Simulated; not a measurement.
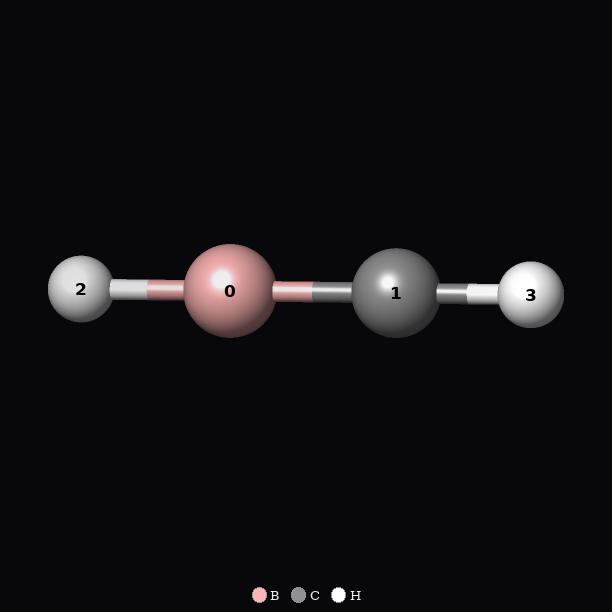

The picture shows the input geometry. Atoms are numbered from 0, in the order of the input.

Input file:

```yaml
crystal:
  periodic: [false, false, false]
  atoms:
    - {symbol: B, position_ang: [0.049490, -0.452953, 0.234377]}
    - {symbol: C, position_ang: [-0.054099, 0.494366, -0.255708]}
    - {symbol: H, position_ang: [0.142355, -1.303129, 0.674317]}
    - {symbol: H, position_ang: [-0.137746, 1.261716, -0.652986]}
basis:
  gaussian: {orbitals: def2-SVPD}
total_charge: -1
hamiltonian: {xc: pbe, dispersion: d4}
relax: {f_tol: 0.03, max_steps: 250}
```

Command:

```sh
dft run in.yaml --threads 2 --pin off --events-out ev --progress --plain --max-ram 4352MiB
```

Result (its end):

```
mean field -1739.82959973 eV, -63.9375584912 hartree, gradient 8.2e-5 eV, S^2 0.000000; 1 other end points of the search recorded, 0 dependent functions left out
the calculation of the forces begins
reference -1739.82962946 eV, -63.9375595839 hartree; 7, 7 occupied and 49, 49 virtual orbitals, 456 factors
Total energy: -1739.88178202 eV, -63.9394761551 hartree
Atom 0 at     0.061853    -0.566047     0.292888 Å, force    -0.000065    -0.000160     0.000176 eV/Å
Atom 1 at    -0.067466     0.617425    -0.319473 Å, force    -0.001317     0.012950    -0.006812 eV/Å
Atom 2 at     0.178180    -1.631391     0.844220 Å, force     0.000615    -0.005398     0.002764 eV/Å
Atom 3 at    -0.172567     1.580013    -0.817635 Å, force     0.000766    -0.007392     0.003872 eV/Å
Dipole moment:    -0.006199     0.056813    -0.029407 e Å
```

Time and hardware: a run of the calculation behind this (4 atoms in its input) needed 3 s (wall time) on 2 threads of Intel Xeon Platinum 8375C. The host was shared, so the time is rough. The program was a development build.
